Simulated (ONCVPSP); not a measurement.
# Pseudopotential generation for cobalt: ONCV, PBEsol

Aim: build the potential from the settings below, then test how well it stands in for the atom: other configurations, scattering, ghost states and the plane-wave cutoff that it needs.

The numbers are computed with ONCVPSP 4.0.1.1 (patched build) (PBEsol, scalar-relativistic, spin-unpolarised reference atom).

### Step 1. Starting point

The settings as typed:

```
element                 : cobalt (Co, Z = 27)
type                    : optimised norm-conserving Vanderbilt (ONCV)
frozen core             : [Ar]
valence charge          : 9
reference configuration : 3d7 4s1.5 (charge +0.5)
partial waves           : 4s: rc 2.50 bohr, ncon 4, nbas 7, qcut 2.8 1/bohr, 2 projectors, debl 1.9 Ha; p scattering state at 0.41 Ha: rc 2.75 bohr, ncon 3, nbas 6, qcut 3.3 1/bohr, 2 projectors, debl 2.7 Ha; 3d: rc 0.80 bohr, ncon 4, nbas 8, qcut 13.4 1/bohr, 2 projectors, debl 2.6 Ha
local potential         : polynomial inside 0.75 bohr (lpopt 1, dvloc0 0 Ha)
core correction         : Teter function, fcfact 4.75, rcfact 1.75
```

### Step 2. Generating the potential

Co.dat

```
# ATOM AND REFERENCE CONFIGURATION
# atsym  z   nc   nv     iexc    psfile
  Co 27.00    5    2  -116133      upf
#
#   n    l    f
    1    0    2.00
    2    0    2.00
    2    1    6.00
    3    0    2.00
    3    1    6.00
    3    2    7.00
    4    0    1.50
#
# PSEUDOPOTENTIAL AND OPTIMIZATION
# lmax
    2
#
#   l,   rc,      ep,       ncon, nbas, qcut
    0    2.50    0.00    4    7    2.80
    1    2.75    0.41    3    6    3.30
    2    0.80    0.00    4    8   13.40
#
# LOCAL POTENTIAL
# lloc, lpopt,  rc(5),   dvloc0
    4    1    0.75    0.00
#
# VANDERBILT-KLEINMAN-BYLANDER PROJECTORs
# l, nproj, debl
    0    2    1.90
    1    2    2.70
    2    2    2.60
#
# MODEL CORE CHARGE
# icmod, fcfact, rcfact
    3    4.75    1.75
#
# LOG DERIVATIVE ANALYSIS
# epsh1, epsh2, depsh
   -2.00    5.00    0.02
#
# OUTPUT GRID
# rlmax, drl
    6.00    0.01
#
# TEST CONFIGURATIONS
# ncnf
    4
# nvcnf
#   n    l    f
    2
    3    2    7.00
    4    0    2.00
#
    2
    3    2    7.00
    4    0    1.00
#
    2
    3    2    7.00
    4    0    0.00
#
    2
    3    2    7.50
    4    0    1.50
#
```

Command:

```console
$ oncvpsp.x < Co.dat > Co.out
```

The output, Co.out (without the consistency checks and plot data):

```text
ONCVPSP  (Optimized Norm-Conservinng Vanderbilt PSeudopotential)
scalar-relativistic version 4.0.1.1, modified

#   n    l    f        energy (Ha)
    1    0    2.00    -2.7891962E+02
    2    0    2.00    -3.3156173E+01
    2    1    6.00    -2.8429709E+01
    3    0    2.00    -3.9084735E+00
    3    1    6.00    -2.5627102E+00
    3    2    7.00    -4.5652543E-01
    4    0    1.50    -3.3105093E-01

Reference configufation results
  iterations    29
  all-electron total energy (Ha)   -1.39176922D+03

Begin loop to  construct optimized pseudo wave functions
and semi-local pseudopoentials for all angular momenta

   Wellstate for l =  0  n =  6
     eigenvalue =   1.5689
     asymptotic potential =   2.0689
     half-point radius =  4.5137

Calculating optimized projector #   1

 for l=   0

    Fraction of norm inside rc  0.466545
    Optimizing pswf for qcut=   2.79 a_B^-1,  ecut=   3.90 Ha
    Residual kinetic energy error=  1.37D-03 Ha

    Energy error per electron        Cutoff
         Ha          eV             Ha
         0.01000     0.27211        2.37
         0.00100     0.02721        4.30
         0.00010     0.00272       16.30
         0.00001     0.00027       20.12

Calculating optimized projector #   2

 for l=   0

    Fraction of norm inside rc  0.148212
    Optimizing pswf for qcut=   2.79 a_B^-1,  ecut=   3.90 Ha
    Residual kinetic energy error=  3.94D-02 Ha

    Energy error per electron        Cutoff
         Ha          eV             Ha
         0.01000     0.27211        5.03
         0.00100     0.02721       16.18
         0.00010     0.00272       24.22
         0.00001     0.00027       27.87

WARNING wellstate: moderately localized bound state found for n= 4 l=  1
WARNING scattering state with energy  0.05000000
WARNING will be used for the first projector

   Wellstate for l =  1  n =  5
     eigenvalue =   0.0500
     asymptotic potential =   0.5500
     half-point radius = 13.5094

   Wellstate for l =  1  n =  7
     eigenvalue =   2.7500
     asymptotic potential =   3.2500
     half-point radius =  4.9115

Calculating optimized projector #   1

 for l=   1

    Fraction of norm inside rc  0.123719
    Optimizing pswf for qcut=   3.30 a_B^-1,  ecut=   5.44 Ha
    Residual kinetic energy error=  1.27D-05 Ha

    Energy error per electron        Cutoff
         Ha          eV             Ha
         0.01000     0.27211        0.88
         0.00100     0.02721        1.65
         0.00010     0.00272        3.99
         0.00001     0.00027        5.93

Calculating optimized projector #   2

 for l=   1

    Fraction of norm inside rc  0.177459
    Optimizing pswf for qcut=   3.30 a_B^-1,  ecut=   5.44 Ha
    Residual kinetic energy error=  1.99D-02 Ha

    Energy error per electron        Cutoff
         Ha          eV             Ha
         0.01000     0.27211        5.97
         0.00100     0.02721       16.79
         0.00010     0.00272       23.89
         0.00001     0.00027       45.48

   Wellstate for l =  2  n =  5
     eigenvalue =   2.1435
     asymptotic potential =   2.6435
     half-point radius =  3.1806

Calculating optimized projector #   1

 for l=   2

    Fraction of norm inside rc  0.410387
    Optimizing pswf for qcut=  13.40 a_B^-1,  ecut=  89.74 Ha
    Residual kinetic energy error=  4.46D-03 Ha

    Energy error per electron        Cutoff
         Ha          eV             Ha
         0.01000     0.27211       82.03
         0.00100     0.02721      216.42
         0.00010     0.00272      366.25
         0.00001     0.00027      483.57

Calculating optimized projector #   2

 for l=   2

    Fraction of norm inside rc  0.052961
    Optimizing pswf for qcut=  13.40 a_B^-1,  ecut=  89.74 Ha
    Residual kinetic energy error=  1.46D-03 Ha

    Energy error per electron        Cutoff
         Ha          eV             Ha
         0.01000     0.27211       73.18
         0.00100     0.02721       93.24
         0.00010     0.00272      162.31
         0.00001     0.00027      347.15

Construct Vanderbilt / Kleinmman-Bylander projectors

B matrix Hermiticity error, ll=   0
   1   2   -7.4816E-05

  Orthonormal projector coefficients  9.6538E+00  8.5280E-01

B matrix Hermiticity error, ll=   1
   1   2   -3.6069E-05

  Orthonormal projector coefficients  6.0931E+00  5.4203E-01

B matrix Hermiticity error, ll=   2
   1   2   -2.6790E-04

  Orthonormal projector coefficients -2.2426E+01 -8.8040E+00

Model core correction analysis
  based on d2Exc/dn_idn_j

d2excae - all-electron derivatives

   -2.644085D-02   -8.038743D-03
   -8.035586D-03   -3.871836D-02

d2excps - pseudofunction derivatives with no core correction

   -4.906240D-02   -9.186800D-03
   -9.183269D-03   -3.907513D-02

rms 2nd derivative error    1.134126E-02

rmatch, rhocmatch    1.1505    3.1310

Teter function model core charge with specified parameters

d2excps - pseudofunction derivatives with core correction

   -3.247409D-02   -6.140183D-03
   -6.139318D-03   -3.316495D-02

rms 2nd derivative error    4.313948E-03

Pseudoatom total energy  -29.279965

Diagnostic tests using Vanderbilt-Kleinman-Bylander pseudopotentials
  1 or more projectors used as specified by nproj input data

   l    rcore       rmatch      e in        delta e   norm test  slope test

   0   2.5039068   2.5799308  -0.3310509  -0.0000007   1.0000191   1.0000273
   0   2.5039068   2.5799308   1.5689491   0.0000134   1.0001295   1.0001295

   1   2.7554076   2.8390678   0.0500000   0.0000170   1.0000235   1.0000235
   1   2.7554076   2.8390678   2.7500000   0.0001904   1.0000786   1.0000786

   2   0.8035295   0.8279264  -0.4565254   0.0000432   1.0001385   1.0001012
   2   0.8035295   0.8279264   2.1434746  -0.0000081   1.0004275   1.0004275

 Testing for bound ghosts
   n   l    E NL Schr. Eq   E Basis Diag.   E Cutoff

       0                       -4.092783     29.83  WARNING - GHOST(-)
   1   0       -0.331052       -0.329932     29.83

   2   1       -0.153716       -0.149018     20.34

   3   2       -0.456482       -0.382255    532.16

 Testing for highly-localized positive-energy ghosts
       l    <radius>/rc     E Basis Diag.   E Cutoff

       1        0.366501        1.735282     20.34  WARNING - GHOST(+)

Test configuration 0

   n   l     f        eae           eps        diff
   1   0  2.0000 -278.91962058
   2   0  2.0000  -33.15617285
   2   1  6.0000  -28.42970883
   3   0  2.0000   -3.90847349
   3   1  6.0000   -2.56271023
   3   2  7.0000   -0.45652543   -0.45648228    4.32D-05
   4   0  1.5000   -0.33105093   -0.33105164   -7.12D-07

    Total energies and differences
      AE_ref= -1.39176922D+03  AE_tst= -1.39176922D+03  dif=  0.00D+00
      PS_ref= -2.92799650D+01  PS_tst= -2.92799650D+01  dif= -3.55D-15
      PSP excitation error=  3.55D-15

Test configuration 1

   n   l     f        eae           eps        diff
   1   0  2.0000 -278.76397181
   2   0  2.0000  -33.00363803
   2   1  6.0000  -28.27691133
   3   0  2.0000   -3.75348965
   3   1  6.0000   -2.40746673
   3   2  7.0000   -0.30244096   -0.30277807   -3.37D-04
   4   0  2.0000   -0.20173199   -0.20088439    8.48D-04

    Total energies and differences
      AE_ref= -1.39176922D+03  AE_tst= -1.39190198D+03  dif= -1.33D-01
      PS_ref= -2.92799650D+01  PS_tst= -2.94124766D+01  dif= -1.33D-01
      PSP excitation error= -2.56D-04

Test configuration 2

   n   l     f        eae           eps        diff
   1   0  2.0000 -279.09026526
   2   0  2.0000  -33.32272460
   2   1  6.0000  -28.59660549
   3   0  2.0000   -4.07783580
   3   1  6.0000   -2.73232393
   3   2  7.0000   -0.62431928   -0.62508921   -7.70D-04
   4   0  1.0000   -0.46887389   -0.47182659   -2.95D-03

    Total energies and differences
      AE_ref= -1.39176922D+03  AE_tst= -1.39156955D+03  dif=  2.00D-01
      PS_ref= -2.92799650D+01  PS_tst= -2.90796659D+01  dif=  2.00D-01
      PSP excitation error= -6.36D-04

Test configuration 3

   n   l     f        eae           eps        diff
   1   0  2.0000 -279.46978424
   2   0  2.0000  -33.69111342
   2   1  6.0000  -28.96592460
   3   0  2.0000   -4.45274465
   3   1  6.0000   -3.10755214
   3   2  7.0000   -0.99352301   -1.00282383   -9.30D-03

    Total energies and differences
      AE_ref= -1.39176922D+03  AE_tst= -1.39095592D+03  dif=  8.13D-01
      PS_ref= -2.92799650D+01  PS_tst= -2.84552272D+01  dif=  8.25D-01
      PSP excitation error= -1.14D-02

Test configuration 4

   n   l     f        eae           eps        diff
   1   0  2.0000 -278.66909452
   2   0  2.0000  -32.89693092
   2   1  6.0000  -28.17134545
   3   0  2.0000   -3.65818957
   3   1  6.0000   -2.31489876
   3   2  7.5000   -0.22307412   -0.22003710    3.04D-03
   4   0  1.5000   -0.18026508   -0.18052421   -2.59D-04

    Total energies and differences
      AE_ref= -1.39176922D+03  AE_tst= -1.39193744D+03  dif= -1.68D-01
      PS_ref= -2.92799650D+01  PS_tst= -2.94472736D+01  dif= -1.67D-01
      PSP excitation error= -9.19D-04
```

Run time: 4.2 s. Hardware: 1 thread of Intel Xeon Platinum 8488C, shared host.

The projector energies used in the p channel were 0.050, 2.750 Ha; the program set a typed value aside.

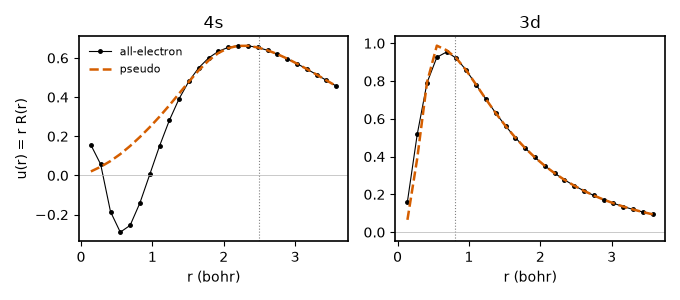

Bound waves of the atom and their pseudo partners (4s, 3d), with the matching radii dotted. The curves join 26 sampled radii, too few to resolve the innermost nodes.

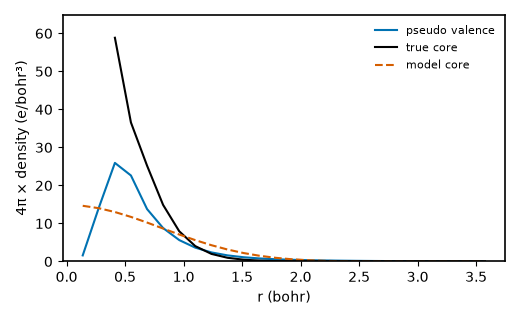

Valence density, true core and model core. The true core is left out near the nucleus, where the program caps it.

### Step 3. The configuration tests of the same run

Excitation and ionisation energies from 3d7 4s1.5, with the error of the potential.

| valence configuration | charge | ΔE all-electron (eV) | error AE − PS (meV) |
| --- | --- | --- | --- |
| 3d7 4s2 | 0 | -3.613 | -7.0 |
| 3d7 4s1 | +1 | 5.433 | -17 |
| 3d7 4s0 | +2 | 22.132 | -310 |
| 3d7.5 4s1.5 | 0 | -4.578 | -25 |

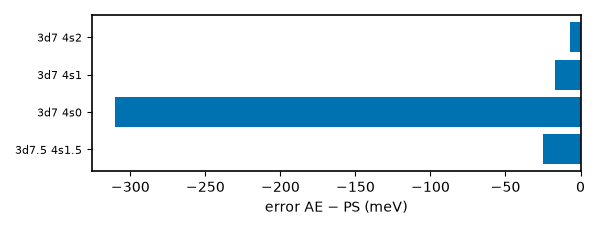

Error of the potential in each test configuration.

### Step 4. Does it scatter like the atom?

Taken from the files of the generation run. The phase is arctan(r·R′/R) of the radial function R, unwrapped, with energies in Ha. A pole is an energy at which the radial function vanishes at the test radius. The pseudo phase is shifted by a multiple of π to meet the all-electron one at the reference energy. Levels narrower than the energy grid can be missing from the poles. The last column is the largest difference on the grid between −0.5 and +0.5 Ha.

| channel | radius (bohr) | reference (Ha) | poles AE | poles PS | window around the reference with phases within 0.05 rad (Ha) | largest difference near zero (rad) |
| --- | --- | --- | --- | --- | --- | --- |
| s | 2.53 | -0.33 | 0.59, 4.86 | 0.59, 4.32 | below 4.4 | 0.000 |
| p | 2.79 | 0.05 | 0.74, 4.14 | 0.73, 1.75, 4.12 | below 1.4 | 0.008 |
| d | 0.81 | -0.46 | 4.81 | 4.81 | the whole range | 0.000 |

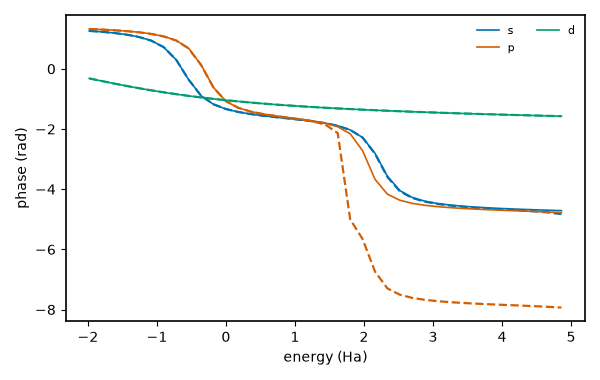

Phases by channel: all-electron solid, pseudo dashed.

### Step 5. Plane-wave cutoff and ghosts

Read off the output, the cutoffs (Ha) at which the residual kinetic energy of the hardest occupied pseudo-wave falls to 1 and 0.1 mHa per electron: 216 Ha and 366 Ha.

The program's own ghost test: GHOST(-) flagged for s at -111.4 eV; GHOST(+) flagged for p at 47.2 eV.

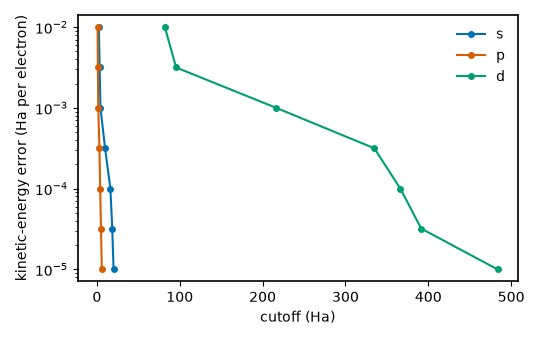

Convergence profile of the first projector's wave in each channel.

### Step 6. Summary of results

```
                                                quantity                  value
  cutoffs for 1 and 0.1 mHa per electron, occupied waves      216 Ha and 366 Ha
                                            bound ghosts        s at -111.37 eV
                                          GHOST(+) flags             p at 47 eV
                            largest test error (AE − PS)  -310 meV, for 3d7 4s0
largest phase difference near zero energy, channels read              0.008 rad
 rms error of d²Exc/dn², without and with the model core     11.34 and 4.31 mHa
                 projector energies reset by the program     p: 0.050, 2.750 Ha
```

**Reading.** It has a bound ghost (s), a state that the atom doesn't have, and that rules the file out. Close by lies the frozen 3s level (-106.4 eV). The worst unpolarised test, 3d7 4s0, is off by 310 meV on 22.1 eV; by total energies transferability rates as poor. By its cutoff, 216 Ha for the looser tolerance, it is very hard. At the looser tolerance the 3d wave is the slowest; 4s needs 4 Ha. Near zero energy the phases of the channels with partial waves agree within 0.008 rad. The pseudo curves have a pole with no partner nearby in the atom's: p at 1.75 Ha. At positive energy that is a spurious or a displaced resonance. The program also flags highly localised states, GHOST(+) (p).
